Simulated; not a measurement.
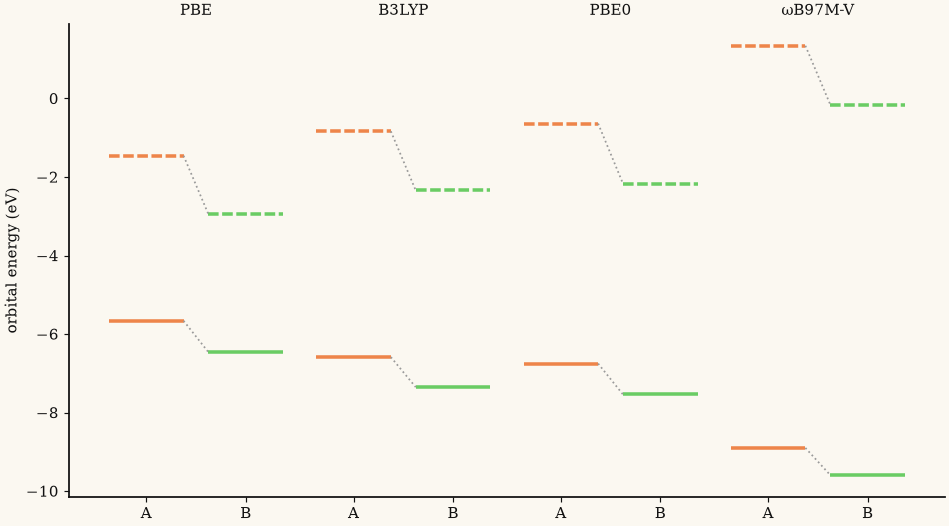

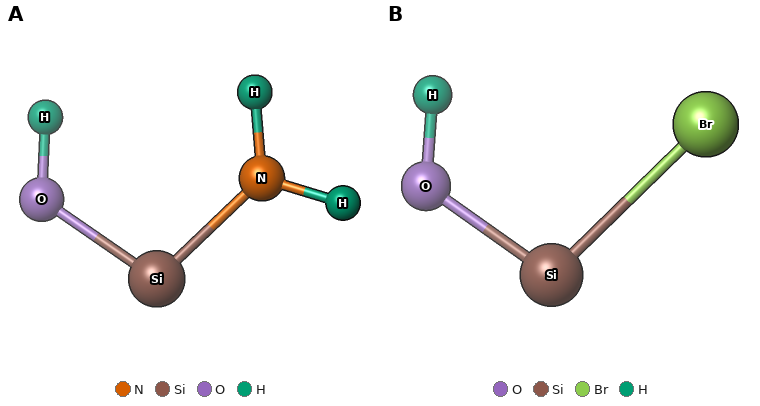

One change: A, SiNH₃O (SMILES N[Si]O), becomes B, SiHOBr (SMILES O[Si]Br). NH₂ on Si is replaced by Br. HOMO (solid) and LUMO (dashed) computed in def2-TZVPP at PBE0-D4/def2-TZVP geometries, both minima by their frequencies, gas phase. Empty levels above zero depend strongly on the basis.

Question: What does the change do to HOMO and LUMO?

Answer: PBE: the HOMO falls by 0.80 eV, the LUMO falls by 1.49 eV, and the separation goes from 4.20 to 3.51 eV. B3LYP: the HOMO falls by 0.77 eV, the LUMO falls by 1.51 eV, and the separation goes from 5.75 to 5.01 eV. PBE0: the HOMO falls by 0.79 eV, the LUMO falls by 1.53 eV, and the separation goes from 6.11 to 5.37 eV. ωB97M-V: the HOMO falls by 0.69 eV, the LUMO falls by 1.50 eV, and the separation goes from 10.24 to 9.44 eV.

Question: Do the functionals agree on the effect?

Answer: They agree on the direction for both levels; the HOMO shift lies between −0.80 and −0.69 eV and the LUMO shift between −1.53 and −1.49 eV, while the separations themselves differ by up to 6.0 eV between functionals.
